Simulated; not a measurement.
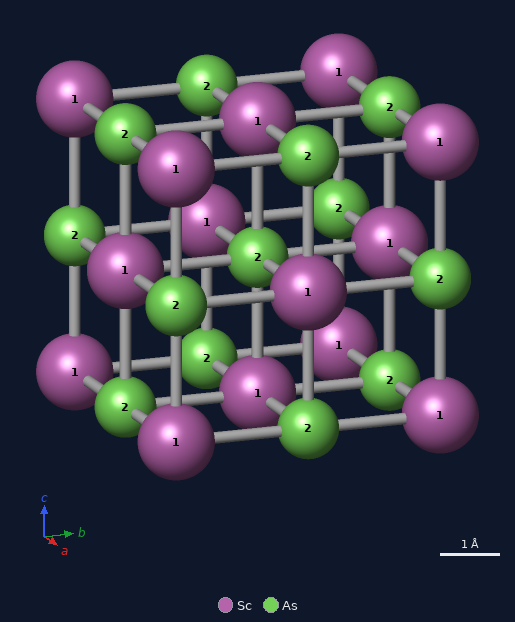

Fig. 1: The structure (ball-and-stick view of the cell 4 times as large as that of the calculation, set on its symmetry axes, seen slightly off an axis; atoms are numbered from 1 in the order of the input). An atom can appear more than once, as a periodic image. Near neighbours in the periodic cell (some may lie outside the picture): Sc has 6 As at 2.42 Å; As has 6 Sc at 2.42 Å.

# ScAs: single-point calculation

The run: single-point calculation of ScAs (2 atoms in the cell). Method and program: DFT, PBEsol, PAW with the program's default frozen-core files, scalar-relativistic, no spin polarisation.

Its volume is 0.72 times that of the source entry. It belongs to a series of runs on one base structure; here: volume scaled by 0.719, to set the pressure. Figures and captions count atoms from 1; the log counts them from 0 in places.

The program's output:
```
Engine: dft, x86_64-unknown-linux-gnu
Pseudopotentials: kind: paw
Pseudopotential: Sc, paw, valence charge 11, recommended cutoff 420 eV (normal), Sc.paw
Pseudopotential: As, paw, valence charge 15, recommended cutoff 420 eV (normal), As.paw
Functional definition: PBEsol
  exchange = pbesol_x
  correlation = pbesol_c
Crystal: 2 atoms, lattice volume = 28.468 Å³
Basis set: ecut = 420 eV, 537 PW (Γ), exchange–correlation on 48×48×48 points (8 copies of the dense FFT grid, shifted against one another)
Bands: 17, of which v1, the nominal top of the filled ones, is band 13 counted from 1 (12 counted from 0)
Symmetry: 48 space group operations
Space group: Fm-3m (ITA 225), of the structure as read, at distance tolerance 3.1e-5 Å
k-points: 104 of 2744
Non-local potential: Sc, projectors of the file, l = 0: 3, l = 1: 2, l = 2: 3, l = 3: 1
Non-local potential: As, projectors of the file, l = 0: 2, l = 1: 2, l = 2: 3, l = 3: 1
PAW form: soft (Blöchl's): semilocal exchange-correlation on the pseudo side does not see the compensation charge
PAW frozen core: Sc, regenerated for the run's functional, and the local potential with it (the file was generated under x = pbe(κ = 0.804, μ = 0.2195149727645171), c = pbe(β = 0.06672455060314922))
PAW frozen core: As, regenerated for the run's functional, and the local potential with it (the file was generated under x = pbe(κ = 0.804, μ = 0.2195149727645171), c = pbe(β = 0.06672455060314922))
PAW one-centre angular grid: Sc, 590 points (default); XC on 64 Gauss nodes
PAW one-centre angular grid: As, 590 points (default); XC on 64 Gauss nodes
Initial density: superposition of atomic densities (neutral atoms: chi_scale 0, normalization atom), corrected by the library's trained network
Initial wavefunctions: pseudopotential atomic-orbital guess
Functional: x = pbesol(κ = 0.804, μ = 0.12345679012345678), c = pbesol(β = 0.046)
SCF iter   1: F=—  HF=-6925.702781 eV  |F-HF|=—  |Δ(HF+E_count)|=         —  Δρ=4.50e-3  dr2=3.35e-3  ethr=1.77e-3  ⟨swp⟩=5.0  Hψ=7394  notcnv=0
preconditioner: auto → Kerker (q_TF=auto, 2.687 Å⁻¹)  [metal: Δε(μ)=0.043 eV  Ē_g=8.652 eV  σ=0.100 eV  W_gap=0.11  n_scr=14 (ndim 8)  ℏωp=19.7 eV  f_vac=0.000  D(μ)=0.30/eV (n_scr^D=0)]
SCF iter   2: F=—  HF=-6925.701156 eV  |F-HF|=—  |Δ(HF+E_count)|=   1.62e-3  Δρ=2.11e-3  dr2=7.57e-4  ethr=1.29e-5  ⟨swp⟩=2.6  Hψ=3895  notcnv=0
SCF iter   3: F=—  HF=-6925.701048 eV  |F-HF|=—  |Δ(HF+E_count)|=   1.08e-4  Δρ=6.21e-4  dr2=9.24e-5  ethr=2.91e-6  ⟨swp⟩=2.0  Hψ=3110  notcnv=0
SCF iter   4: F=—  HF=-6925.701041 eV  |F-HF|=—  |Δ(HF+E_count)|=   7.39e-6  Δρ=9.01e-5  dr2=1.56e-6  ethr=3.55e-7  ⟨swp⟩=2.6  Hψ=2896  notcnv=0
SCF iter   5: F=—  HF=-6925.701041 eV  |F-HF|=—  |Δ(HF+E_count)|=   6.20e-8  Δρ=3.63e-5  dr2=5.45e-7  ethr=5.99e-9  ⟨swp⟩=2.0  Hψ=3028  notcnv=0
SCF iter   6: F=-6925.701039 eV  HF=-6925.701039 eV  |F-HF|=8.87e-8  |Δ(HF+E_count)|=   1.51e-6  Δρ=1.01e-5  dr2=2.90e-8  ethr=3.85e-10  ⟨swp⟩=2.9  Hψ=7113  notcnv=0
SCF 1 converged in 6 iterations: F = -6925.701039 eV  dr2 = 2.90e-8
  greatest PAW one-centre occupation: 0.999 electrons in one spin orbital (limit 2), on the As atom at site 1 (counted from 0), in its partial waves of l = 2
```

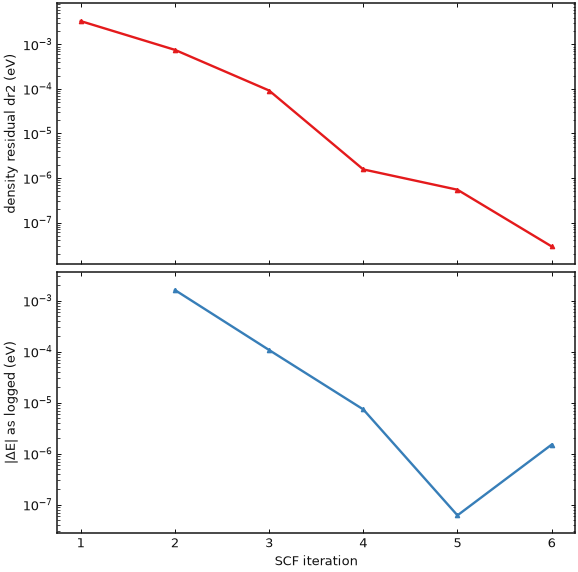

Fig. 2: Convergence of the self-consistent field: density residual dr2 and size of the energy change against the SCF iteration. The residual falls at every step.

```
SCF converged after 6 iterations
Free energy (F): -6925.701039 eV
Harris-Foulkes:  -6925.701039 eV  (|F-HF|=8.87e-8)
Internal energy: -6925.691076 eV  (E = F + TS)
E sigma→0 (E₀):  -6925.696058 eV
Entropy (-TS):   -0.009963 eV (-4.982 meV/atom)
Fermi energy:    16.725568 eV
--- Per-component energies (eV) ---
  E_band       = -209.619583
  E_kinetic    = 384.161775
  E_local      = -1935.352678  (includes V_loc(G=0)·N_el)
  E_nonlocal   = -583.538313
  E_hartree    = 1014.572861
  E_xc         = -190.630394
  E_vxc        = -219.150037  (∫ρ·V_xc dr)
  E_paw        = -2725.396068  (= ΣΔE_a)
  E_vpaw       = 115.109406  (= ΣTr[D̂ρ^β])
  E_aug_tail   = 0.000019  (compensation charges beyond the density's cutoff)
  E_ewald      = -2890.603732
  E_core_change = 1.095454  (= ΣΔE_core)
  E_smearing   = -0.009963  (= −TS)
  E_closure    = -0.000000  (closes the sum)
  Σ components = -6925.701039   (vs F -6925.701039, Δ=0.00e0)
--- Forces (eV/Å), atoms counted from 1 ---
  atom   1  Sc    -0.00000000    -0.00000000     0.00000000
  atom   2  As     0.00000000    -0.00000000     0.00000000
  max |Σ_I F_I| component: 6.57e-31 eV/Å
--- Stress (GPa, compression-positive) ---
       57.864421       0.000000       0.000000
        0.000000      57.864421      -0.000000
        0.000000      -0.000000      57.864421
  P = ⅓ Tr σ = 57.8644 GPa (578.644 kbar)
--- Band table (eV; the first three rows and the last of 104) ---
  k-point 0: bands = ["-31.2011", "-18.1423", "-18.1423", "-18.1037", "-18.1037", "-18.1037", "-9.9679", "-9.9679", "-9.9679", "3.4788", "17.7182", "17.7182", "17.7182", "18.7136", "18.7136", "18.7683", "18.7683"]
  k-point 1: bands = ["-31.1986", "-18.1430", "-18.1430", "-18.1037", "-18.1034", "-18.1034", "-9.9926", "-9.9677", "-9.9677", "3.5858", "17.0362", "17.3919", "17.3919", "18.0698", "18.0698", "19.0444", "19.9383"]
  k-point 2: bands = ["-31.1913", "-18.1452", "-18.1452", "-18.1036", "-18.1024", "-18.1024", "-10.0607", "-9.9669", "-9.9669", "3.8980", "15.7768", "16.4937", "16.4937", "18.2478", "18.2478", "19.3056", "21.2425"]
  k-point 103: bands = ["-31.1362", "-18.1488", "-18.1301", "-18.1020", "-18.0978", "-18.0898", "-10.2506", "-10.1996", "-10.1066", "6.2325", "12.9228", "13.3157", "13.9428", "19.4080", "20.3600", "21.1909", "21.1932"]
```

This output came from the following input.

Input file:
```yaml
crystal:
  lattice:
    - [0.0, 2.4234848643, 2.4234848643]
    - [2.4234848643, 0.0, 2.4234848643]
    - [2.4234848643, 2.4234848643, 0.0]
  atoms:
    - { symbol: Sc, position: [0.0, 0.0, 0.0] }
    - { symbol: As, position: [0.5, 0.5, 0.5] }
kpoints:
  mp_grid: { grid: [14, 14, 14] }
scf:
  occupations: { method: fermi_dirac, width: 0.1 }
hamiltonian:
  xc: pbesol
  pseudopotentials: { kind: paw }
output:
  forces: true
  stress: true
  eigenvalues: true
```

Launch command:
```bash
dft run input.yaml --threads 1 --pin off --max-ram 3584MiB --backend cpu --events-out ev --progress --plain --runs-dir out
```

Results in brief:

| quantity | value |
| --- | --- |
| outcome | converged |
| space group (tolerance 0.01 Å) | Fm-3m (225) |
| electrons treated | 26 |
| free energy | −6925.7010 eV |
| Fermi energy | 16.726 eV |
| pressure | 57.86 GPa |
| largest force (length of the vector) | under 0.001 eV/Å |
| hardware | 1 thread of AMD EPYC (Zen 5), 32 GiB of memory available, shared host |
| wall time | 0.96 s |
| peak memory | 0.41 GiB |

Notes:

The cell is under a pressure of 58 GPa at this level, so it is not at its equilibrium volume.
